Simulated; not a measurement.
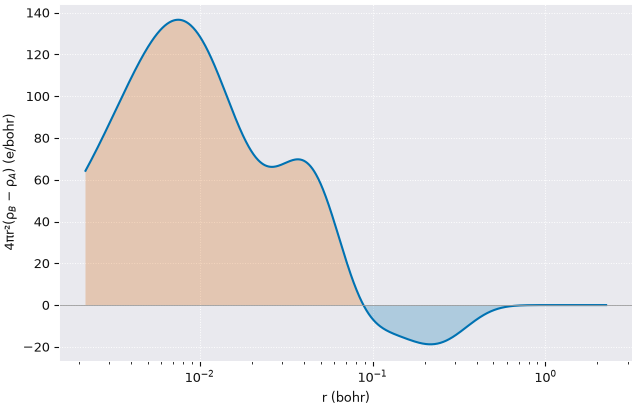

Two nuclei with the same 7 electrons, [He] 2s2 2p3 (2p1/2: 2, 2p3/2: 1), were computed: Am⁸⁸⁺; V¹⁶⁺. All numbers are computed, not measured: Dirac Kohn-Sham, LDA (Slater exchange, Perdew-Wang correlation), spin-unpolarised, spherical densities, finite nucleus (the in-house radial solver).

The plot shows the radial density of run B less that of run A; on the logarithmic r axis, areas aren't charges.

Q: Which run is A and which is B? Where does the charge move?

Answer: A is V¹⁶⁺; B is Am⁸⁸⁺. B holds 5.0 electrons more than A where the difference is positive (most at r = 0.0075 bohr) and 5.0 electrons fewer where it is negative (most at r = 0.22 bohr), with no net change. The larger nuclear charge draws every shell in.

Timing: of two timed runs behind this, the shorter took 0.04 s of wall time and the longer 0.05 s, on one thread (processor not recorded).
